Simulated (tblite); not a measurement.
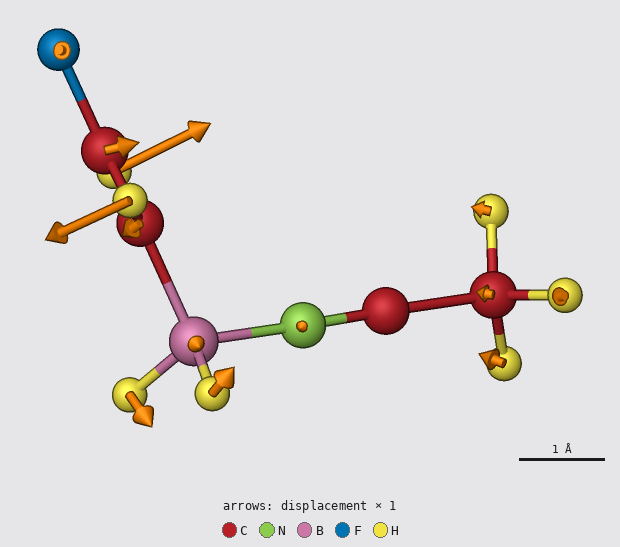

A relaxation of C4H7BFN. The starting structure is drawn; orange arrows show the displacements, at their true length. The two geometries are superimposed by the best rigid fit.

The picture is a ball-and-stick view, seen at a tilt.

Method: GFN2-xTB geometry optimisation, gas phase (tblite). 

**Atoms of which element are displaced furthest, and by how much?**

Hydrogen: up to 1.38 Å, against 0.43 Å for carbon.

**What happened in the run?**

The largest move after the best rigid fit is that of an H atom, 1.38 Å. Largest moves by element: H 1.38 Å, C 0.43 Å, F 0.26 Å, B 0.23 Å, N 0.11 Å. Near-neighbour distances that change, for instance: C–C 1.470 → 1.430 Å, C–C 1.344 → 1.315 Å, B–C 1.578 → 1.604 Å, C–H 1.116 → 1.090 Å. Among the angles between lasting bonds that change: F–C–H 119.1° → 110.0°, B–C–C 121.0° → 127.4°, C–C–H 120.8° → 127.3°. Groups turn about B–C by about 65°. After 130 geometry steps the energy has fallen by 0.255 eV. Cost: 1 s on 1 thread of Arm Neoverse N1, with other jobs on the host.
